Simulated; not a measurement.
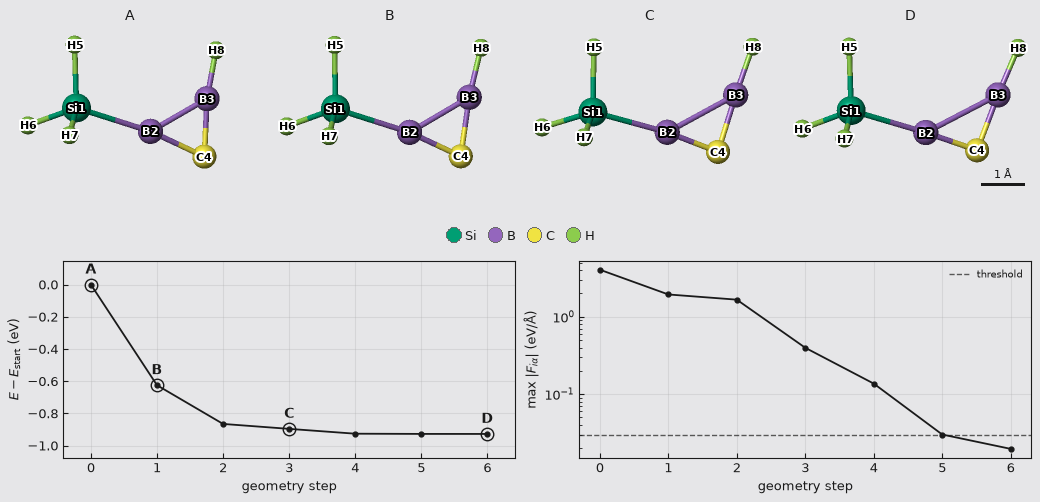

Frames of a relaxation of CH4B2Si, marked on the history of the run. A ball-and-stick model, seen at a tilt.

It is one of the separated reactants of a reaction.

All numbers below come from RKS PBE-D4/def2-SVP.

Input file:
```yaml
crystal:
  periodic: [false, false, false]
  atoms:
    - {symbol: Si, position_ang: [-0.047475, 1.299785, -0.223045]}
    - {symbol: B, position_ang: [0.437244, -0.484150, 0.511467]}
    - {symbol: B, position_ang: [-0.027850, -1.999457, 0.240055]}
    - {symbol: C, position_ang: [0.923974, -1.760962, 1.180104]}
    - {symbol: H, position_ang: [-1.093244, 1.160748, -1.273913]}
    - {symbol: H, position_ang: [-0.574139, 2.176259, 0.857178]}
    - {symbol: H, position_ang: [1.146592, 1.951004, -0.825144]}
    - {symbol: H, position_ang: [-0.814635, -2.366324, -0.514186]}
basis:
  gaussian: {orbitals: def2-SVP}
hamiltonian: {xc: pbe, dispersion: d4}
relax: {f_tol: 0.03, max_steps: 250}
```

Command:
```bash
dft run in.yaml --threads 2 --pin off --events-out ev --progress --plain --max-ram 4352MiB
```

Describe the path.

The atom that moves furthest after the best rigid fit is H8 (0.56 Å). By element the largest moves are H 0.56 Å, B 0.29 Å, C 0.24 Å, Si 0.15 Å. Some distances before and after: B2–B3 1.608 → 2.012 Å, B2–C4 1.521 → 1.391 Å, B3–H8 1.150 → 1.198 Å, B3–C4 1.359 → 1.386 Å. Bond angles that change, for instance: B2–C4–B3 67.6° → 92.8°, B2–B3–C4 61.0° → 43.7°, B2–B3–H8 127.5° → 138.9°. Over 6 geometry steps the energy falls by 0.927 eV. The largest force component goes from 4.1 to 0.02 eV/Å. From step 0 to 1: H8 moves most (0.14 Å), energy −0.625 eV. From step 1 to 3: H8 moves most (0.29 Å), energy −0.271 eV. From step 3 to 6: H8 moves most (0.14 Å), energy −0.032 eV.

Cost: the run behind this (8 atoms in its input) took 6.5 s (wall time) on 2 threads of Intel Xeon Platinum 8488C. The host was shared with other jobs. The program was a development build.
